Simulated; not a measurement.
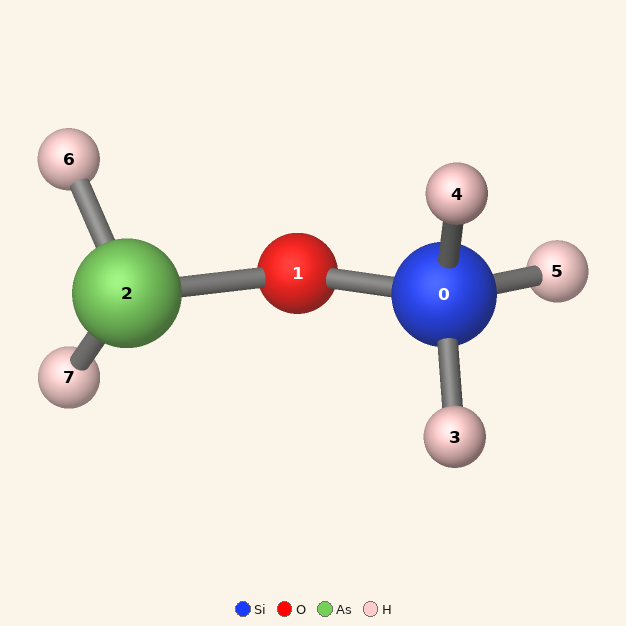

Starting geometry of the run. Atoms are numbered from 0, in the order of the input.

Input:

```yaml
crystal:
  periodic: [false, false, false]
  atoms:
    - {symbol: Si, position_ang: [-0.635114, 1.096008, -0.375990]}
    - {symbol: O, position_ang: [-0.020916, -0.118964, 0.545659]}
    - {symbol: As, position_ang: [0.970984, -1.492123, -0.054477]}
    - {symbol: H, position_ang: [-1.525239, 0.562995, -1.443780]}
    - {symbol: H, position_ang: [0.450837, 1.879548, -1.026522]}
    - {symbol: H, position_ang: [-1.410850, 1.973663, 0.532512]}
    - {symbol: H, position_ang: [2.038908, -1.390600, 1.033953]}
    - {symbol: H, position_ang: [0.223591, -2.567625, 0.732746]}
basis:
  gaussian: {orbitals: "6-31G*"}
hamiltonian: {xc: {name: BLYP}, dispersion: d3bj}
md: {timestep: 2 fs, n_steps: 50, ensemble: nvt_nose_hoover, temperature: 1500, initial_velocities: maxwell_boltzmann, seed: 107}
```

It was started with:

```sh
dft run in.yaml --threads 2 --pin off --events-out ev --progress --plain --max-ram 4352MiB
```

Output (its end):

```
mean field -70839.48599115 eV, -2603.3030934464 hartree, gradient 1.0e-5 eV, S^2 0.000000; 0 other end points of the search recorded, 0 dependent functions left out
the calculation of the forces begins
reference -70839.48632393 eV, -2603.3031056761 hartree; 30, 30 occupied and 49, 49 virtual orbitals, 940 factors
940 factors; their error is unknown
mean field -70839.48599115 eV, -2603.3030934464 hartree, gradient 1.6e-5 eV, S^2 0.000000; 1 other end points of the search recorded, 0 dependent functions left out
the calculation of the forces begins
reference -70839.48632393 eV, -2603.3031056761 hartree; 30, 30 occupied and 49, 49 virtual orbitals, 940 factors
md step    50: t =   100.00 fs  T =  1242.8 K  F+E_penalty+E_count = -70839.83533626 eV  E_kin = 0.963872 eV  conserved = -70839.18246021 eV  (44 SCF iters, 5 dispersion substeps)
Total energy: -70839.83566904 eV, -2603.3159438722 hartree
Atom 0 at    -0.517483     1.204261    -0.311506 Å, force    -1.707127     0.393063     1.199670 eV/Å
Atom 1 at    -0.628216    -0.521190     0.129886 Å, force     1.131428     1.893823    -1.188184 eV/Å
Atom 2 at     1.028845    -1.497524     0.017498 Å, force    -0.624753     0.296773     1.067270 eV/Å
Atom 3 at    -1.227559     2.193609     0.785364 Å, force     0.692157    -1.322491    -0.842192 eV/Å
Atom 4 at    -1.385955     1.583513    -1.549586 Å, force     0.762872    -0.564110     0.463046 eV/Å
Atom 5 at     0.875817     1.803610    -0.375115 Å, force    -0.188502    -0.515228    -0.211069 eV/Å
Atom 6 at     2.007718    -0.650835    -0.855312 Å, force    -0.258157     0.292258    -0.224822 eV/Å
Atom 7 at     1.568240    -0.702466     1.276388 Å, force     0.192083    -0.474089    -0.263718 eV/Å
Dipole moment:     0.415913    -0.053950    -0.119907 e Å
```

The calculation finished and met its thresholds.

Cost: the run behind this (8 atoms in its input) took 70 s on 2 threads of Arm Neoverse V1. The host was shared, and the program was a development build.
